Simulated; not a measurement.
SiH: geometry relaxation

- system: SiH, multiplicity 2
- method: wB97X-V/def2-SVP, UKS

Figures and captions count atoms from 1; the log counts them from 0 in places.

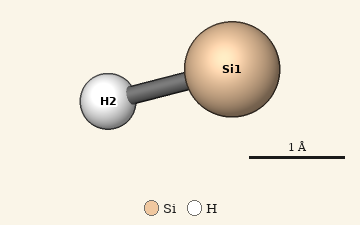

The input geometry (ball-and-stick view, seen at a tilt; atoms are numbered from 1 in the order of the input). Bond lengths as drawn: H–Si 1.53 Å.

### The input
```yaml
crystal:
  periodic: [false, false, false]
  atoms:
    - {symbol: Si, position_ang: [-0.491200, 0.468600, -0.213600]}
    - {symbol: H, position_ang: [-0.349100, -1.047200, -0.308900]}
basis:
  gaussian: {orbitals: def2-SVP}
total_charge: 0
magnetization: {spin_polarized: true, initial_magnetization: 1}
hamiltonian: {xc: {name: wB97X-V}}
relax: {}
```

Launched with:
```bash
dft run run.yaml --threads 1 --pin off --max-ram 3480MiB --events-out events.jsonl --progress --plain --runs-dir runs
```

### The program's output
```
The last accepted step is kept in runs//last_step.txt (removed where the run ends without a failure and the disk answers)
Functional definition: wB97X-V
  name "wB97X-V"
  parameter omega = 0.3/bohr
  parameter cx = 0.167
  parameter cx1 = 0.603
  parameter cx2 = 1.194
  parameter css0 = 0.556
  parameter css1 = -0.257
  parameter cos0 = 1.219
  parameter cos1 = -1.850
  parameter b = 6.0
  parameter c = 0.01
  exchange = spin_sum(e_x_unif_sr(omega)*poly(b97_u_x, 1 - cx, cx1, cx2)) + cx*exact_x_sr(omega) + exact_x_lr(omega)
  correlation = spin_sum(e_c_pw_same_spin*poly(b97_u_same, css0, css1))
      + integral(e_c_pw_opposite_spin*poly(b97_u_opposite, cos0, cos1)) + vv10(b, c)
224 factors; integrals over basis functions are off by at most 2.1e-4 eV
108 factors; integrals over basis functions are off by at most 1.3e-6 eV
mean field evaluation 1: about -7886.7335 eV, gradient 3.7e0 eV
mean field evaluation 2: about -7886.8724 eV, gradient 9.0e-1 eV
mean field evaluation 4: about -7886.8828 eV, gradient 5.1e-2 eV
mean field evaluation 8: about -7886.8837 eV, gradient 9.2e-4 eV
mean field evaluation 16: about -7886.8837 eV, gradient 6.1e-5 eV
mean field -7886.88366673 eV, -289.8376288306 hartree, gradient 6.1e-5 eV, S^2 0.753643; 1 other end points of the search recorded, 0 dependent functions left out
the calculation of the forces begins
reference -7886.88366606 eV, -289.8376288060 hartree; 8, 7 occupied and 15, 16 virtual orbitals, 224 factors
relax step   1: F+E_penalty+E_count = -7886.88366673 eV  Δ(F+E_penalty+E_count) = +0.000e0 eV  max|allowed force component| = 1.343e-1 eV/Å  Δτ_max = 0.0000 Å  (30 SCF iters, accepted)
these checks for a lower state are left out or cut short: starts, cluster_reference, orbital_swaps, neighbouring_geometries, increment
224 factors; integrals over basis functions are off by at most 2.2e-4 eV
108 factors; integrals over basis functions are off by at most 1.3e-6 eV
mean field -7886.88421503 eV, -289.8376489801 hartree, gradient 7.6e-5 eV, S^2 0.753640; 0 other end points of the search recorded, 0 dependent functions left out
the calculation of the forces begins
reference -7886.88421436 eV, -289.8376489555 hartree; 8, 7 occupied and 15, 16 virtual orbitals, 224 factors
relax step   2: F+E_penalty+E_count = -7886.88421503 eV  Δ(F+E_penalty+E_count) = -5.483e-4 eV  max|allowed force component| = 3.232e-2 eV/Å  Δτ_max = 0.0033 Å  (21 SCF iters, accepted)
these checks for a lower state are left out or cut short: starts, cluster_reference, orbital_swaps, neighbouring_geometries, increment
224 factors; integrals over basis functions are off by at most 2.2e-4 eV
108 factors; integrals over basis functions are off by at most 1.3e-6 eV
mean field -7886.88424943 eV, -289.8376502445 hartree, gradient 1.1e-5 eV, S^2 0.753640; 0 other end points of the search recorded, 0 dependent functions left out
the calculation of the forces begins
reference -7886.88424876 eV, -289.8376502199 hartree; 8, 7 occupied and 15, 16 virtual orbitals, 224 factors
relax step   3: F+E_penalty+E_count = -7886.88424943 eV  Δ(F+E_penalty+E_count) = -3.441e-5 eV  max|allowed force component| = 1.670e-4 eV/Å  Δτ_max = 0.0011 Å  (21 SCF iters, accepted)
224 factors; integrals over basis functions are off by at most 2.2e-4 eV
108 factors; integrals over basis functions are off by at most 1.3e-6 eV
mean field evaluation 32: about -7886.8824 eV, gradient 2.7e-1 eV
```

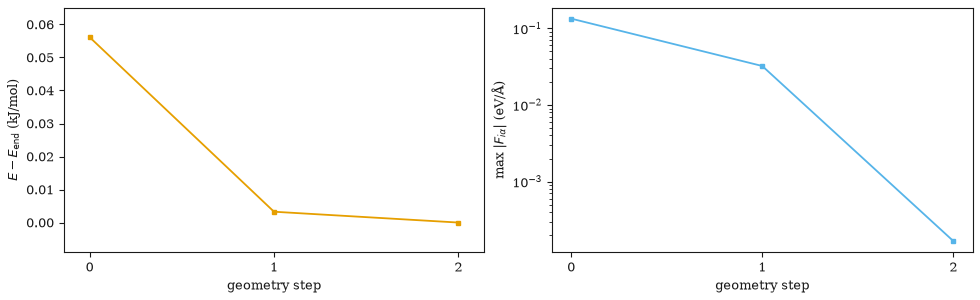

Progress of the relaxation, step by step (the first geometry is step 0 here and step 1 in the log). Over 2 geometry steps the energy falls by 0.06 kJ/mol. The largest force component goes from 0.13 to 0.00017 eV/Å. The largest moves after the best rigid fit, 0.004 Å, are those of Si1 and H2. By element the largest moves are Si 0.004 Å, H 0.004 Å. Among the contacts that change: Si1–H2 1.525 → 1.534 Å. (Atoms are counted from 1 in the order of the input.)

```
mean field -7886.88424943 eV, -289.8376502445 hartree, gradient 1.1e-5 eV, S^2 0.753640; 2 other end points of the search recorded, 0 dependent functions left out
the calculation of the forces begins
reference -7886.88424876 eV, -289.8376502199 hartree; 8, 7 occupied and 15, 16 virtual orbitals, 224 factors
Total energy: -7886.88424876 eV, -289.8376502199 hartree
Atom 0 at    -0.491604     0.472904    -0.213329 Å, force    -0.000016     0.000167     0.000010 eV/Å
Atom 1 at    -0.348696    -1.051504    -0.309171 Å, force     0.000016    -0.000167    -0.000010 eV/Å
Dipole moment:     0.006241    -0.066578    -0.004186 e Å
```

### Trajectory as extended XYZ (Å, eV, eV/Å), 3 frames, from step=1 to step=3
```
2
Properties=species:S:1:pos:R:3:forces:R:3 step=1 energy=-7886.88367
Si   -0.4912    0.4686   -0.2136   -0.0126   0.1343   0.0084
H    -0.3491   -1.0472   -0.3089    0.0126  -0.1343  -0.0084
2
Properties=species:S:1:pos:R:3:forces:R:3 step=2 energy=-7886.88422
Si   -0.4915    0.4719   -0.2134   -0.0030   0.0323   0.0020
H    -0.3488   -1.0505   -0.3091    0.0030  -0.0323  -0.0020
2
Properties=species:S:1:pos:R:3:forces:R:3 step=3 energy=-7886.88425
Si   -0.4916    0.4729   -0.2133    0.0000   0.0002   0.0000
H    -0.3487   -1.0515   -0.3092    0.0000  -0.0002   0.0000
```

### Key numbers

| quantity | value |
| --- | --- |
| outcome | converged |
| total energy | −289.837650 hartree |
| basis functions | 23 |
| largest force | 0.000 eV/Å |
| ⟨S²⟩ | 0.754 |
| SCF solution under orbital rotations | stable |
| dipole moment | 0.32 D |
| hardware | 1 thread of Arm Neoverse V2, 24 GiB of memory available, shared host |
| wall time | 4.5 s |
| peak memory | 0.11 GiB |
